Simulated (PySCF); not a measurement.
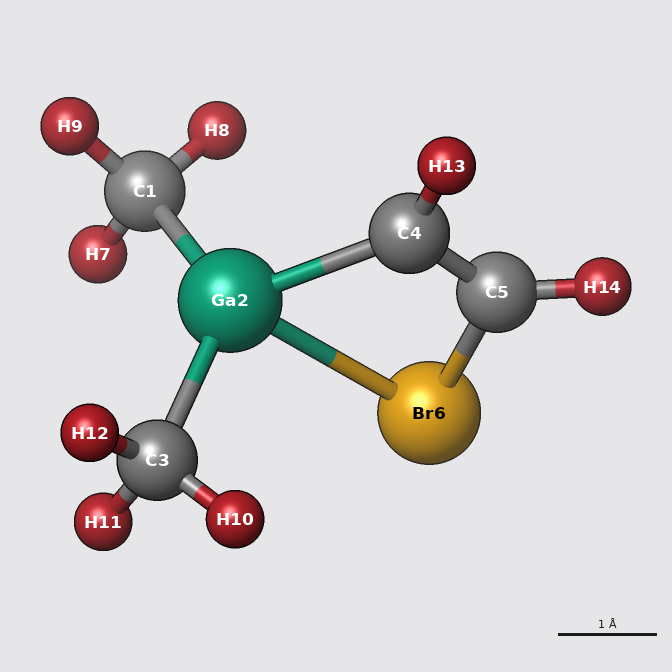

Atoms carry their numbers in the input. The computed structure is the end point of a GFN2-xTB optimisation. No frequency run is at hand to confirm it as a minimum.

### How are the neighbours of atom 5 arranged?

C5 has 3 neighbours (C4 at 1.32, Br6 at 1.95, H14 at 1.08 Å); the arrangement is trigonal planar.

### Describe the coordination of atom 4.

C4 has 3 neighbours (Ga2 at 2.06, C5 at 1.32, H13 at 1.09 Å); the arrangement is trigonal planar.

### How are the neighbours of atom 3 arranged?

C3 has 4 neighbours (Ga2 at 2.04, H10 at 1.09, H11 at 1.09, H12 at 1.09 Å); the arrangement is tetrahedral.

### How are the neighbours of atom 6 arranged?

Br6 has 2 neighbours (Ga2 at 2.75, C5 at 1.95 Å); the arrangement is bent.

### What is the dihedral angle Br6–Ga2–C4–C5?

0° in size, that is syn (eclipsed).

Run time: the TDDFT B3LYP/def2-SVPD run behind this (14 atoms in its input) took 1.8 min (wall time) on one thread of Intel Xeon at 2.5 GHz, with a peak memory of 0.86 GiB. The host was shared with other jobs, which can slow a run.
